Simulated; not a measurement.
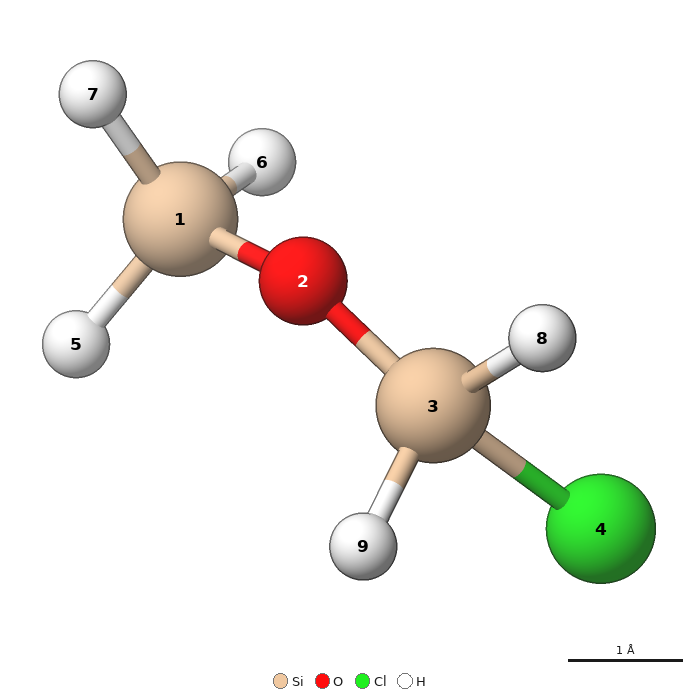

Simulated data, not a measurement (program: the program).

Numbered structure. Geometry: moved along internal coordinates away from the minimum.

What are the angles O2–Si1–H5, O2–Si1–H6, O2–Si1–H7, Si1–O2–Si3, O2–Si3–Cl4, O2–Si3–H8, O2–Si3–H9, Cl4–Si3–H8, Cl4–Si3–H9?

```
     angle  degrees
 O2–Si1–H5    109.9
 O2–Si1–H6    109.9
 O2–Si1–H7    107.5
Si1–O2–Si3    146.2
O2–Si3–Cl4    140.1
 O2–Si3–H8    108.9
 O2–Si3–H9    110.4
Cl4–Si3–H8     92.2
Cl4–Si3–H9     91.0
```

Timing: the run behind this (9 atoms in its input) needed 1 s of wall time on 4 threads (processor not recorded). The program was a development build.
